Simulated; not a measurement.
## Electronic structure of BiIO in real space

```csv
atom,x (Å),y (Å),z (Å)
Bi,0.7378,0.6605,-0.1447
O,1.1848,-1.1034,-0.7004
I,-1.9226,0.4429,0.8452
```

Geometry: B3LYP-D4/def2-TZVP; core potentials replace the inner electrons of Bi and I.

The calculation used RKS PBE0-D4/def2-TZVP.

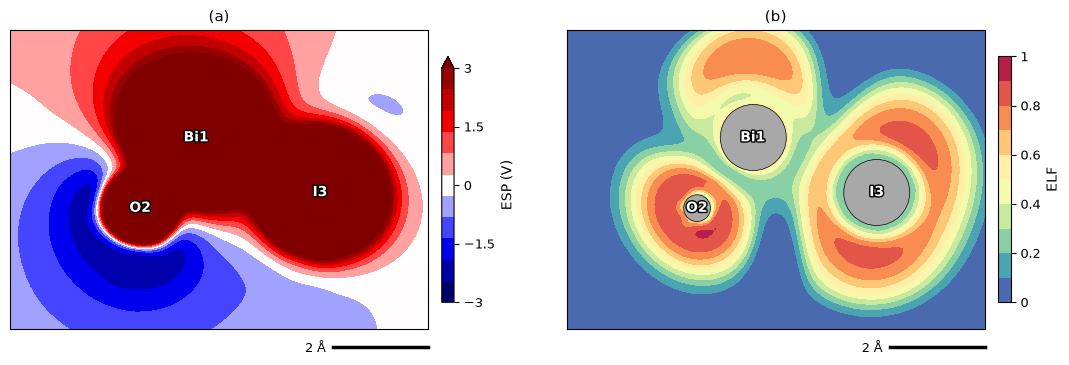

Figure 1. (a) molecular electrostatic potential; (b) electron localisation function on the molecular plane. Grey discs cover the atomic cores in the ELF map.

### Interpret the plot.

The plane passes through Bi, O and I nuclei.
Bi–O (1.90 Å): the ELF peaks at about 0.80 in the valence shell of O, 0.5 Å from its nucleus, and drops to about 0.20 between the two atoms.
Bi–I (2.85 Å): the ELF peaks at about 0.65 in the valence shell of I, 1.2 Å from its nucleus, and is about 0.55 at the midpoint.
The ELF also peaks beside I3, O2 and Bi1, away from the bonds: lone-pair regions.
In this plane, outside the dense part of the molecule, the potential is most negative (−2.3 V) near O2.

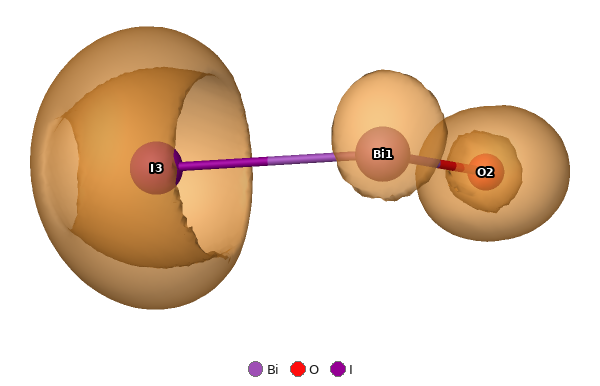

Figure 2. Isosurface of the ELF at 0.75 (orange), seen from one side. Core shells and regions of very low density are left out.

### Describe the localisation domains.

The surface consists of one ring or bowl of non-bonding electrons around I, one lobe on Bi, pointing away from the bonds (lone pairs) and one region wrapped around O (its valence shell).

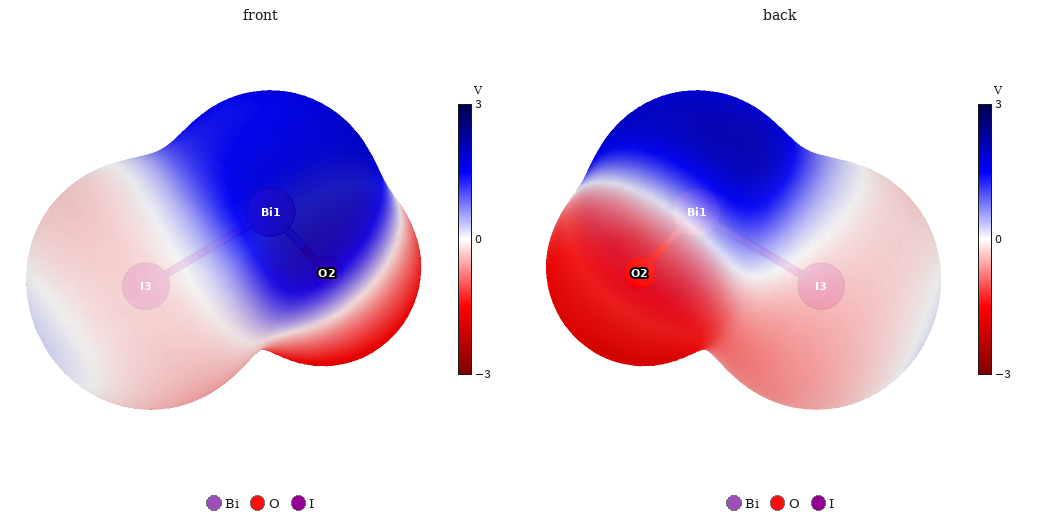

Figure 3. The molecular electrostatic potential painted on the density surface at 0.001 e/bohr³, seen from the front and from behind; the colour scale runs from red (negative) to blue (positive).

### Which sites attract a positive test charge, and which a negative one?

A positive charge is drawn to the negative regions and a negative charge to the positive ones. The most negative region (about −1.8 V) lies over O2, the most positive (about +2.1 V) over Bi1. I3 shows a σ-hole: about +0.2 V at the tip opposite its bond, against about −0.3 V on its flanks. O2 is a likely acceptor of a hydrogen bond.

The PBE0-D4/def2-TZVP single point behind this (3 atoms in its input) took 0.85 s of wall time on 4 threads of AMD EPYC 9B14. Launch command: `dft run in.yaml --threads 4 --pin off --events-out ev --progress --plain --max-ram 3916MiB`. The host was shared with other jobs. The program was a development build.
